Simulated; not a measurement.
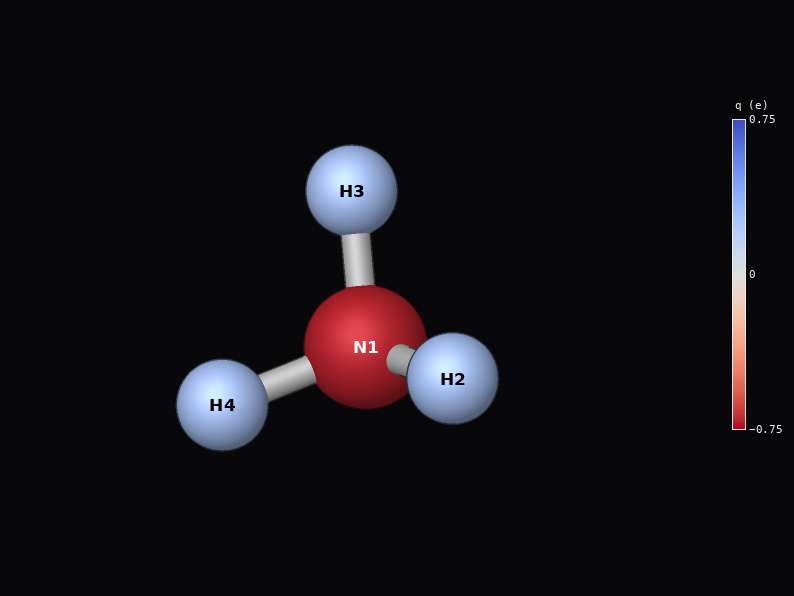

Atoms are coloured by their Mulliken charges. The computed structure is the end point of a PBE0-D4/def2-TZVP optimisation. Level of theory: RKS PBE0-D4/def2-TZVP.

List the Mulliken charges.

```json
{"atom": "N1", "value (e)": "−0.70"}
{"atom": "H2", "value (e)": "0.23"}
{"atom": "H3", "value (e)": "0.23"}
{"atom": "H4", "value (e)": "0.23"}
```

Mulliken values depend strongly on the basis set and can even reverse the polarity of a bond.

Run time: the PBE0-D4/def2-TZVP vibrational analysis behind this (4 atoms in its input) took 2.8 s (wall time) on 2 threads of Intel Xeon Platinum 8375C. The host was shared, so the time is rough. The program was a development build.
